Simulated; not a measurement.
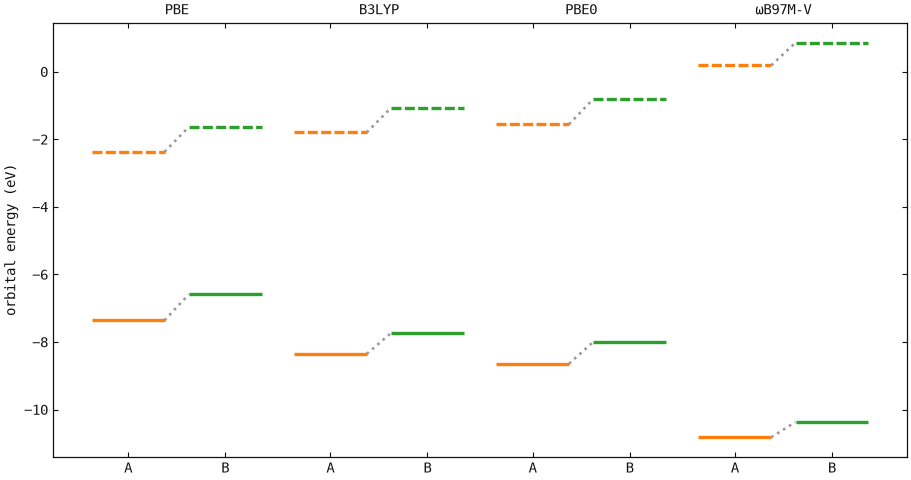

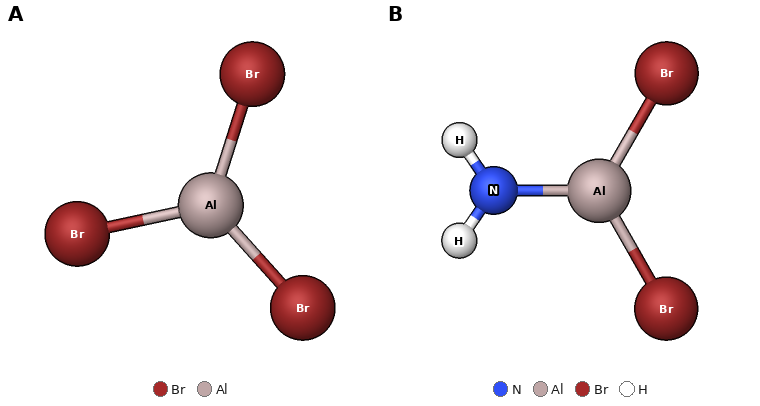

One change: A, AlBr₃ (SMILES [Br][Al]([Br])[Br]), becomes B, AlNH₂Br₂ (SMILES [NH2][Al]([Br])[Br]). Br on Al is replaced by NH₂. HOMO (solid) and LUMO (dashed) computed in def2-TZVPP at PBE0-D4/def2-TZVP geometries, both minima by their frequencies, gas phase. Empty levels above zero depend strongly on the basis.

What does the change do to HOMO and LUMO?

PBE: the HOMO rises by 0.77 eV, the LUMO rises by 0.73 eV, and the separation goes from 4.99 to 4.95 eV. B3LYP: the HOMO rises by 0.62 eV, the LUMO rises by 0.73 eV, and the separation goes from 6.56 to 6.67 eV. PBE0: the HOMO rises by 0.64 eV, the LUMO rises by 0.75 eV, and the separation goes from 7.09 to 7.19 eV. ωB97M-V: the HOMO rises by 0.46 eV, the LUMO rises by 0.67 eV, and the separation goes from 11.01 to 11.23 eV.

Do the functionals agree on the effect?

They agree on the direction for both levels; the HOMO shift lies between 0.46 and 0.77 eV and the LUMO shift between 0.67 and 0.75 eV, while the separations themselves differ by up to 6.3 eV between functionals.
